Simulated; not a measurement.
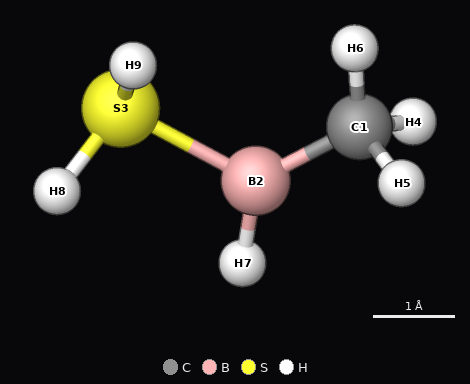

Fig. 1: The starting structure (ball-and-stick view, seen at a tilt; atoms are numbered from 1 in the order of the input). Bond lengths as drawn: B–C 1.52 Å, B–H 1.19 Å, B–S 1.92 Å, C–H 1.09 to 1.10 Å and H–S 1.35 Å.

Run report: CH6BS (charge +1), nudged elastic band (part 1 of 2)

The run: nudged elastic band of CH6BS, charge +1, SMILES CB[SH2+]. Method and program: RKS PBE0/def2-TZVP.

The run did not end well. One setting was made poor on purpose. It belongs to a series of runs on one base structure; here: band between the two ends.

## Input
```yaml
crystal:
  periodic: [false, false, false]
  atoms:
    - { symbol: C, position_ang: [-0.602484, 0.937998, -0.579883] }
    - { symbol: B, position_ang: [0.171594, -0.36471, -0.486354] }
    - { symbol: S, position_ang: [0.199881, -1.344544, 1.167178] }
    - { symbol: H, position_ang: [-1.333265, 0.841706, -1.396256] }
    - { symbol: H, position_ang: [0.09317, 1.707073, -0.950039] }
    - { symbol: H, position_ang: [-1.103922, 1.309918, 0.312421] }
    - { symbol: H, position_ang: [0.748696, -0.967266, -1.329795] }
    - { symbol: H, position_ang: [1.481672, -1.768674, 1.191744] }
    - { symbol: H, position_ang: [0.344658, -0.351511, 2.070983] }
total_charge: 1
basis:
  gaussian: { orbitals: def2-TZVP }
hamiltonian:
  xc: pbe0
neb:
  order_check: false
  images: 9
  f_tol: 0.05
  max_iterations: 60
  initial_path: idpp
  max_displacement: 0.5
  optimiser: lbfgs
  final_atoms:
    - { symbol: C, position_ang: [-0.55304713, 0.96914288, -0.575808] }
    - { symbol: B, position_ang: [0.38375042, -0.22032028, -0.46477253] }
    - { symbol: S, position_ang: [0.97600718, -0.80896752, 1.26725094] }
    - { symbol: H, position_ang: [-1.48057149, 0.58572102, -1.03455111] }
    - { symbol: H, position_ang: [-0.16392634, 1.66848576, -1.32694171] }
    - { symbol: H, position_ang: [-0.81414098, 1.50936005, 0.33328422] }
    - { symbol: H, position_ang: [0.88964216, -0.87406964, -1.31587654] }
    - { symbol: H, position_ang: [-0.15155033, -0.67944934, 1.99933637] }
    - { symbol: H, position_ang: [0.91383652, -2.14991294, 1.11807735] }
```

Command:
```bash
dft run input.yaml --threads 2 --pin off --max-ram 3072MiB --backend cpu --events-out ev --progress --plain --runs-dir out
```

## Output
```
Engine: dft, aarch64-unknown-linux-gnu
Functional definition: PBE0
  parameter a = 0.25
  parameter kappa = 0.804
  parameter beta = 0.06672455060314922
  exchange = (1 - a)*pbe_x(kappa = kappa, mu = beta*pi^2/3) + a*exact_x
  correlation = pbe_c(beta = beta)
884 factors; their error is unknown
mean field evaluation 1: about -12623.8387 eV, gradient 6.5e1 eV
mean field evaluation 2: about -12620.7182 eV, gradient 6.7e1 eV
mean field evaluation 4: about -12633.6068 eV, gradient 3.0e0 eV
mean field evaluation 8: about -12633.6253 eV, gradient 2.1e-2 eV
mean field evaluation 16: about -12633.6382 eV, gradient 3.4e-5 eV
mean field -12633.63823976 eV, -464.2776419234 hartree, gradient 3.4e-5 eV, S^2 0.000000; 0 other end points of the search recorded, 0 dependent functions left out
the calculation of the forces begins
reference -12633.63826902 eV, -464.2776429989 hartree; 16, 16 occupied and 119, 119 virtual orbitals, 884 factors
884 factors; their error is unknown
mean field evaluation 32: about -12633.6384 eV, gradient 1.9e-4 eV
mean field -12633.63844532 eV, -464.2776494780 hartree, gradient 3.4e-5 eV, S^2 0.000000; 0 other end points of the search recorded, 0 dependent functions left out
[... from here on the field's lines of each further geometry are left out, up to the last ...]
NEB iter   1: max|band force component| = 1.884e0 eV/Å  barrier→ = 0.4914 eV  barrier← = 0.4916 eV  Δτ_max = 0.0280 Å  (295 SCF iters)
NEB iter   2: max|band force component| = 1.235e0 eV/Å  barrier→ = 0.4114 eV  barrier← = 0.4116 eV  Δτ_max = 0.0740 Å  (260 SCF iters)
NEB iter   3: max|band force component| = 6.872e-1 eV/Å  barrier→ = 0.3243 eV  barrier← = 0.3245 eV  Δτ_max = 0.0385 Å  (253 SCF iters)
NEB iter   4: max|band force component| = 1.507e0 eV/Å  barrier→ = 0.3218 eV  barrier← = 0.3220 eV  Δτ_max = 0.0220 Å  (258 SCF iters)
NEB iter   5: max|band force component| = 4.515e-1 eV/Å  barrier→ = 0.2930 eV  barrier← = 0.2932 eV  CI = image 5  Δτ_max = 0.0068 Å  (258 SCF iters)
NEB iter   6: max|band force component| = 1.944e-1 eV/Å  barrier→ = 0.2884 eV  barrier← = 0.2886 eV  CI = image 5  Δτ_max = 0.0112 Å  (238 SCF iters)
NEB iter   7: max|band force component| = 3.361e-1 eV/Å  barrier→ = 0.2823 eV  barrier← = 0.2825 eV  CI = image 5  Δτ_max = 0.0057 Å  (262 SCF iters)
NEB iter   8: max|band force component| = 1.490e-1 eV/Å  barrier→ = 0.2791 eV  barrier← = 0.2793 eV  CI = image 5  Δτ_max = 0.0040 Å  (234 SCF iters)
NEB iter   9: max|band force component| = 2.777e-1 eV/Å  barrier→ = 0.2775 eV  barrier← = 0.2777 eV  CI = image 5  Δτ_max = 0.0043 Å  (239 SCF iters)
NEB iter  10: max|band force component| = 1.353e-1 eV/Å  barrier→ = 0.2755 eV  barrier← = 0.2757 eV  CI = image 5  Δτ_max = 0.0063 Å  (231 SCF iters)
NEB iter  11: max|band force component| = 2.862e-1 eV/Å  barrier→ = 0.2735 eV  barrier← = 0.2737 eV  CI = image 5  Δτ_max = 0.0050 Å  (255 SCF iters)
NEB iter  12: max|band force component| = 1.223e-1 eV/Å  barrier→ = 0.2711 eV  barrier← = 0.2713 eV  CI = image 5  Δτ_max = 0.0034 Å  (231 SCF iters)
NEB iter  13: max|band force component| = 2.404e-1 eV/Å  barrier→ = 0.2699 eV  barrier← = 0.2701 eV  CI = image 5  Δτ_max = 0.0038 Å  (232 SCF iters)
NEB iter  14: max|band force component| = 1.149e-1 eV/Å  barrier→ = 0.2684 eV  barrier← = 0.2686 eV  CI = image 5  Δτ_max = 0.0053 Å  (229 SCF iters)
NEB iter  15: max|band force component| = 2.530e-1 eV/Å  barrier→ = 0.2668 eV  barrier← = 0.2671 eV  CI = image 5  Δτ_max = 0.0045 Å  (248 SCF iters)
NEB iter  16: max|band force component| = 1.100e-1 eV/Å  barrier→ = 0.2649 eV  barrier← = 0.2652 eV  CI = image 5  Δτ_max = 0.0030 Å  (229 SCF iters)
NEB iter  17: max|band force component| = 2.184e-1 eV/Å  barrier→ = 0.2639 eV  barrier← = 0.2641 eV  CI = image 5  Δτ_max = 0.0035 Å  (231 SCF iters)
NEB iter  18: max|band force component| = 1.082e-1 eV/Å  barrier→ = 0.2626 eV  barrier← = 0.2629 eV  CI = image 5  Δτ_max = 0.0048 Å  (217 SCF iters)
NEB iter  19: max|band force component| = 2.285e-1 eV/Å  barrier→ = 0.2614 eV  barrier← = 0.2616 eV  CI = image 5  Δτ_max = 0.0041 Å  (242 SCF iters)
NEB iter  20: max|band force component| = 1.018e-1 eV/Å  barrier→ = 0.2598 eV  barrier← = 0.2600 eV  CI = image 5  Δτ_max = 0.0029 Å  (230 SCF iters)
NEB iter  21: max|band force component| = 2.015e-1 eV/Å  barrier→ = 0.2589 eV  barrier← = 0.2591 eV  CI = image 5  Δτ_max = 0.0032 Å  (223 SCF iters)
NEB iter  22: max|band force component| = 1.036e-1 eV/Å  barrier→ = 0.2578 eV  barrier← = 0.2580 eV  CI = image 5  Δτ_max = 0.0045 Å  (218 SCF iters)
NEB iter  23: max|band force component| = 2.086e-1 eV/Å  barrier→ = 0.2566 eV  barrier← = 0.2569 eV  CI = image 5  Δτ_max = 0.0038 Å  (232 SCF iters)
NEB iter  24: max|band force component| = 9.491e-2 eV/Å  barrier→ = 0.2553 eV  barrier← = 0.2555 eV  CI = image 5  Δτ_max = 0.0028 Å  (230 SCF iters)
NEB iter  25: max|band force component| = 1.874e-1 eV/Å  barrier→ = 0.2545 eV  barrier← = 0.2547 eV  CI = image 5  Δτ_max = 0.0030 Å  (219 SCF iters)
NEB iter  26: max|band force component| = 9.892e-2 eV/Å  barrier→ = 0.2535 eV  barrier← = 0.2537 eV  CI = image 5  Δτ_max = 0.0042 Å  (219 SCF iters)
NEB iter  27: max|band force component| = 1.917e-1 eV/Å  barrier→ = 0.2525 eV  barrier← = 0.2527 eV  CI = image 5  Δτ_max = 0.0035 Å  (230 SCF iters)
NEB iter  28: max|band force component| = 8.888e-2 eV/Å  barrier→ = 0.2513 eV  barrier← = 0.2516 eV  CI = image 5  Δτ_max = 0.0027 Å  (232 SCF iters)
NEB iter  29: max|band force component| = 1.752e-1 eV/Å  barrier→ = 0.2507 eV  barrier← = 0.2509 eV  CI = image 5  Δτ_max = 0.0029 Å  (215 SCF iters)
NEB iter  30: max|band force component| = 9.443e-2 eV/Å  barrier→ = 0.2498 eV  barrier← = 0.2500 eV  CI = image 5  Δτ_max = 0.0039 Å  (216 SCF iters)
NEB iter  31: max|band force component| = 1.791e-1 eV/Å  barrier→ = 0.2489 eV  barrier← = 0.2491 eV  CI = image 5  Δτ_max = 0.0033 Å  (223 SCF iters)
NEB iter  32: max|band force component| = 8.417e-2 eV/Å  barrier→ = 0.2479 eV  barrier← = 0.2481 eV  CI = image 5  Δτ_max = 0.0026 Å  (222 SCF iters)
NEB iter  33: max|band force component| = 1.644e-1 eV/Å  barrier→ = 0.2473 eV  barrier← = 0.2475 eV  CI = image 5  Δτ_max = 0.0027 Å  (216 SCF iters)
NEB iter  34: max|band force component| = 9.012e-2 eV/Å  barrier→ = 0.2465 eV  barrier← = 0.2467 eV  CI = image 5  Δτ_max = 0.0037 Å  (217 SCF iters)
NEB iter  35: max|band force component| = 1.688e-1 eV/Å  barrier→ = 0.2457 eV  barrier← = 0.2459 eV  CI = image 5  Δτ_max = 0.0031 Å  (220 SCF iters)
NEB iter  36: max|band force component| = 7.970e-2 eV/Å  barrier→ = 0.2448 eV  barrier← = 0.2450 eV  CI = image 5  Δτ_max = 0.0025 Å  (223 SCF iters)
NEB iter  37: max|band force component| = 1.547e-1 eV/Å  barrier→ = 0.2442 eV  barrier← = 0.2444 eV  CI = image 5  Δτ_max = 0.0026 Å  (217 SCF iters)
NEB iter  38: max|band force component| = 8.596e-2 eV/Å  barrier→ = 0.2435 eV  barrier← = 0.2437 eV  CI = image 5  Δτ_max = 0.0035 Å  (214 SCF iters)
NEB iter  39: max|band force component| = 1.593e-1 eV/Å  barrier→ = 0.2429 eV  barrier← = 0.2431 eV  CI = image 5  Δτ_max = 0.0029 Å  (221 SCF iters)
NEB iter  40: max|band force component| = 7.543e-2 eV/Å  barrier→ = 0.2421 eV  barrier← = 0.2423 eV  CI = image 5  Δτ_max = 0.0024 Å  (223 SCF iters)
NEB iter  41: max|band force component| = 1.459e-1 eV/Å  barrier→ = 0.2416 eV  barrier← = 0.2418 eV  CI = image 5  Δτ_max = 0.0025 Å  (215 SCF iters)
NEB iter  42: max|band force component| = 8.195e-2 eV/Å  barrier→ = 0.2409 eV  barrier← = 0.2411 eV  CI = image 5  Δτ_max = 0.0032 Å  (213 SCF iters)
NEB iter  43: max|band force component| = 1.505e-1 eV/Å  barrier→ = 0.2403 eV  barrier← = 0.2405 eV  CI = image 5  Δτ_max = 0.0027 Å  (223 SCF iters)
NEB iter  44: max|band force component| = 7.137e-2 eV/Å  barrier→ = 0.2396 eV  barrier← = 0.2398 eV  CI = image 5  Δτ_max = 0.0023 Å  (224 SCF iters)
NEB iter  45: max|band force component| = 1.378e-1 eV/Å  barrier→ = 0.2392 eV  barrier← = 0.2394 eV  CI = image 5  Δτ_max = 0.0023 Å  (214 SCF iters)
NEB iter  46: max|band force component| = 7.807e-2 eV/Å  barrier→ = 0.2386 eV  barrier← = 0.2388 eV  CI = image 5  Δτ_max = 0.0030 Å  (211 SCF iters)
NEB iter  47: max|band force component| = 1.422e-1 eV/Å  barrier→ = 0.2381 eV  barrier← = 0.2383 eV  CI = image 5  Δτ_max = 0.0025 Å  (208 SCF iters)
NEB iter  48: max|band force component| = 6.751e-2 eV/Å  barrier→ = 0.2374 eV  barrier← = 0.2376 eV  CI = image 5  Δτ_max = 0.0022 Å  (222 SCF iters)
NEB iter  49: max|band force component| = 1.303e-1 eV/Å  barrier→ = 0.2370 eV  barrier← = 0.2372 eV  CI = image 5  Δτ_max = 0.0022 Å  (208 SCF iters)
NEB iter  50: max|band force component| = 7.432e-2 eV/Å  barrier→ = 0.2365 eV  barrier← = 0.2367 eV  CI = image 5  Δτ_max = 0.0028 Å  (209 SCF iters)
NEB iter  51: max|band force component| = 1.345e-1 eV/Å  barrier→ = 0.2361 eV  barrier← = 0.2363 eV  CI = image 5  Δτ_max = 0.0024 Å  (209 SCF iters)
NEB iter  52: max|band force component| = 6.384e-2 eV/Å  barrier→ = 0.2355 eV  barrier← = 0.2357 eV  CI = image 5  Δτ_max = 0.0021 Å  (214 SCF iters)
NEB iter  53: max|band force component| = 1.234e-1 eV/Å  barrier→ = 0.2351 eV  barrier← = 0.2353 eV  CI = image 5  Δτ_max = 0.0021 Å  (209 SCF iters)
NEB iter  54: max|band force component| = 7.070e-2 eV/Å  barrier→ = 0.2347 eV  barrier← = 0.2349 eV  CI = image 5  Δτ_max = 0.0027 Å  (201 SCF iters)
NEB iter  55: max|band force component| = 1.273e-1 eV/Å  barrier→ = 0.2343 eV  barrier← = 0.2345 eV  CI = image 5  Δτ_max = 0.0022 Å  (200 SCF iters)
NEB iter  56: max|band force component| = 6.036e-2 eV/Å  barrier→ = 0.2338 eV  barrier← = 0.2340 eV  CI = image 5  Δτ_max = 0.0020 Å  (213 SCF iters)
NEB iter  57: max|band force component| = 1.169e-1 eV/Å  barrier→ = 0.2334 eV  barrier← = 0.2336 eV  CI = image 5  Δτ_max = 0.0020 Å  (207 SCF iters)
NEB iter  58: max|band force component| = 6.721e-2 eV/Å  barrier→ = 0.2330 eV  barrier← = 0.2332 eV  CI = image 5  Δτ_max = 0.0025 Å  (201 SCF iters)
NEB iter  59: max|band force component| = 1.204e-1 eV/Å  barrier→ = 0.2326 eV  barrier← = 0.2329 eV  CI = image 5  Δτ_max = 0.0021 Å  (199 SCF iters)
the calculation of the forces begins
reference -12633.56939389 eV, -464.2751118844 hartree; 16, 16 occupied and 119, 119 virtual orbitals, 884 factors
these checks for a lower state are left out or cut short: starts, cluster_reference, orbital_swaps, neighbouring_geometries, increment
884 factors; their error is unknown
mean field -12633.61980260 eV, -464.2769643704 hartree, gradient 7.4e-5 eV, S^2 0.000000; 0 other end points of the search recorded, 0 dependent functions left out
the calculation of the forces begins
reference -12633.61983209 eV, -464.2769654541 hartree; 16, 16 occupied and 119, 119 virtual orbitals, 884 factors
NEB iter  60: max|band force component| = 5.706e-2 eV/Å  barrier→ = 0.2322 eV  barrier← = 0.2324 eV  CI = image 5  Δτ_max = 0.0020 Å  (212 SCF iters)
```

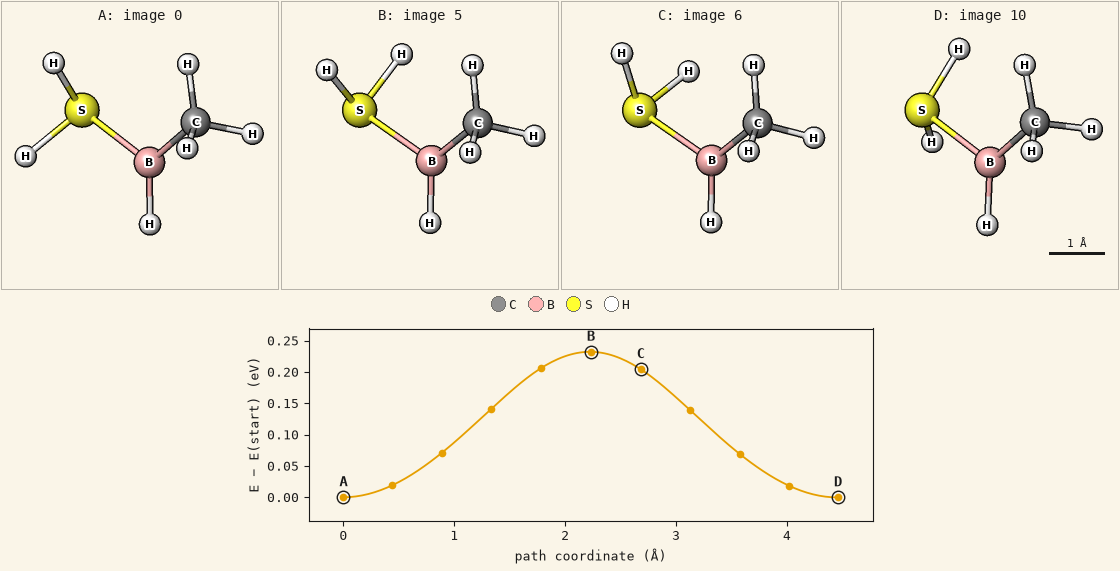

Fig. 2: Images of the last band (counted from 0; ball-and-stick, seen at a tilt) above the energy along the path; the line is a cubic interpolation that uses the forces. The highest image is number 5, 0.232 eV above the start and 0.232 eV above the end (the climbing image); start and end have the same energy. The path is 4.46 Å long. The band had not converged after 60 iterations.

The PBE0/def2-TZVP path search behind this (9 atoms in its input) lasted 17 min of wall time on 2 threads of Arm Neoverse V1, with a peak memory of 0.23 GiB. The host was shared, and the program was a development build.
